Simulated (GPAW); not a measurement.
# SiN2H4 (SMILES N[Si]N): revPBE/real-space grid (scalar-relativistic datasets)

We compute ionisation energies of SiN2H4. The job is set up through an ASE script.

The calculation is run with GPAW 26.7.0.

4 further runs of the same task are left out: 1 that didn't finish, 3 set aside as unsound or not needed.

**1. The structure to begin with**

The species is SiN2H4 (7 atoms), meant as a singlet with charge 0. SMILES: `N[Si]N`. Geometry: relaxed at GFN2-xTB. This is one conformer, not always the lowest.

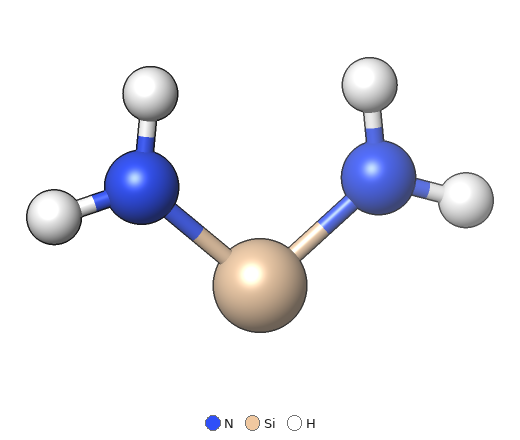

Viewed from a chosen angle; nitrogen blue, silicon light orange, hydrogen white.

**2. Ionisation energies at revPBE/real-space grid (scalar-relativistic datasets)**

Input file run.py:

```python
from ase import Atoms
from gpaw import GPAW

system = Atoms(['N', 'Si', 'N', 'H', 'H', 'H', 'H'],
    positions=[[ -1.215580,   0.313680,  -0.353350],
               [ -0.193810,  -1.064350,  -0.430540],
               [  1.201820,  -0.396770,   0.314850],
               [ -2.159730,   0.312270,  -0.696390],
               [ -0.957000,   1.207710,   0.044260],
               [  1.278090,   0.548850,   0.665080],
               [  2.046210,  -0.921400,   0.456100]])
system.center(vacuum=4.5)

energies = {}
for name, charge, unpaired in [('neutral', 0, 0), ('oxidised', 1, 1)]:
    system.set_initial_magnetic_moments([unpaired / len(system)] * len(system))
    calc = GPAW(mode='fd',
                h=0.18,
                xc='revPBE',
                charge=charge,
                occupations={'name': 'fermi-dirac', 'width': 0.0, 'fixmagmom': unpaired > 0},
                maxiter=100,
                symmetry='off',
                txt='-')
    system.calc = calc
    energies[name] = system.get_potential_energy()
    print(f'{name:10} {energies[name]:12.5f} eV')

ip = energies['oxidised'] - energies['neutral']
print(f'Vertical IP             {ip:.3f} eV')
```

Launch:

```console
$ python3 run.py
```

What it wrote:

```text
[...]
Number of symmetries: 1
[...]
  Number of IBZ points: 1
[...]
Spin-components: 1 (collinear spins)
Bands:           15
[...]
  Valence electrons: 18.0
[...]
  Grid points: [72 64 56]
  Charge: 0.0  # |e|
[...]
    cutoffs:
[...]
occupation numbers:
  # Zero width
[...]
xc functional:
  name: revPBE with 2 nearest neighbor stencil
[...]
|iter     |     time |      energy | eigst |  dens |
[...]
|iter:   1| 00:00:10 |  -41.182170 | +1.19 |       |
[...]
Converged in 14 steps
[...]
dipole moment: (0.076757, 0.428527, 0.177641)  # |e|*Ang
Fermi level: -3.324
[...]
|iter:  17| 00:03:17 |  -27.469430c| -7.63c| -5.48c|  +1.0000|
Converged in 17 steps
[...]
Energy contributions relative to reference atoms: (reference = -10905.788667)
Energy contributions:
  Kinetic:          26.146253
  Coulomb:         -28.656259
  Zero:              0.829355
  External:          0.000000
  Xc:              -25.788779
  Entropy:           0.000000
  Spinorbit:         0.000000
  ----------------------------
  Free energy:     -27.469430
  Extrapolated:    -27.469430
[...]
Total magnetic moment: (0.000000, 0.000000, 1.000000)
Local magnetic moments
|        x |        y |         z |
|----------|----------|-----------|
| 0.000000 | 0.000000 |  0.027235 |  # N    0
| 0.000000 | 0.000000 |  0.375287 |  # Si   1
| 0.000000 | 0.000000 |  0.027190 |  # N    2
| 0.000000 | 0.000000 | -0.000764 |  # H    3
| 0.000000 | 0.000000 |  0.010513 |  # H    4
| 0.000000 | 0.000000 |  0.010486 |  # H    5
| 0.000000 | 0.000000 | -0.000757 |  # H    6
Fermi levels: -9.960, -11.828
Eigenvalues  # (at kpt = [0.000, 0.000, 0.000])
| band index |      eig [eV] | occ [0-1] |      eig [eV] | occ [0-1] |
|------------|---------------|-----------|---------------|-----------|
|          0 |       -27.696 |     1.000 |       -27.589 |     1.000 |
|          1 |       -26.875 |     1.000 |       -26.796 |     1.000 |
|          2 |       -19.526 |     1.000 |       -19.120 |     1.000 |
|          3 |       -18.558 |     1.000 |       -18.465 |     1.000 |
|          4 |       -17.951 |     1.000 |       -17.839 |     1.000 |
|          5 |       -16.294 |     1.000 |       -16.123 |     1.000 |
|          6 |       -13.708 |     1.000 |       -13.443 |     1.000 |
|          7 |       -13.571 |     1.000 |       -12.068 |     1.000 |
|          8 |       -12.064 |     1.000 |       -11.592 |     0.000 |
|          9 |        -8.328 |     0.000 |        -7.262 |     0.000 |
|         10 |        -6.582 |     0.000 |        -5.590 |     0.000 |
|         11 |        -5.199 |     0.000 |        -4.963 |     0.000 |
[...]
Gap: 3.264 eV
Transition (v -> c):
  (s=1, k=0, n=8, [0.00, 0.00, 0.00]) -> (s=0, k=0, n=9, [0.00, 0.00, 0.00])
No difference between direct/indirect transitions
vacuum-level: 0.000  # V
oxidised      -27.46943 eV
Vertical IP             8.546 eV
```

Run time: 3.3 min. Hardware: 1 thread of AMD EPYC (Zen 3), shared host; peak memory 0.94 GiB.

**3. Outcome**

Level: revPBE/real-space grid (scalar-relativistic datasets).

| quantity | value |
| --- | --- |
| first ionisation energy | 8.55 eV |
